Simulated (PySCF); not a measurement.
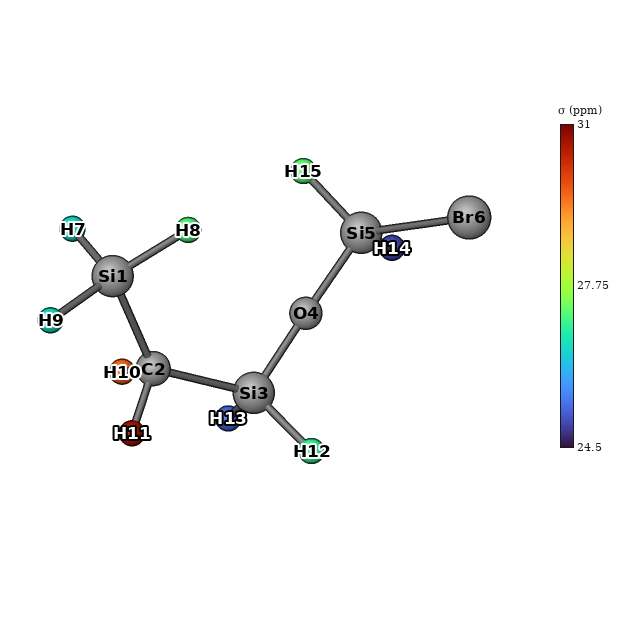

Atoms are coloured by their isotropic NMR shieldings (H only, the others grey). Geometry: a frame of a GFN2-xTB molecular-dynamics simulation, not a minimum. Level of theory: GIAO PBE0/pcSseg-1 NMR shielding, non-relativistic, gas phase (PySCF 2.14.0).

List the isotropic NMR shieldings of the H atoms.

| atom | σ (ppm) |
| --- | --- |
| H7 | 26.54 |
| H8 | 27.14 |
| H9 | 26.60 |
| H10 | 29.60 |
| H11 | 30.64 |
| H12 | 26.98 |
| H13 | 25.27 |
| H14 | 24.97 |
| H15 | 27.27 |

The PBE0/pcSseg-1 NMR shielding run behind this (15 atoms in its input) took 1.8 min on one thread (processor not recorded).
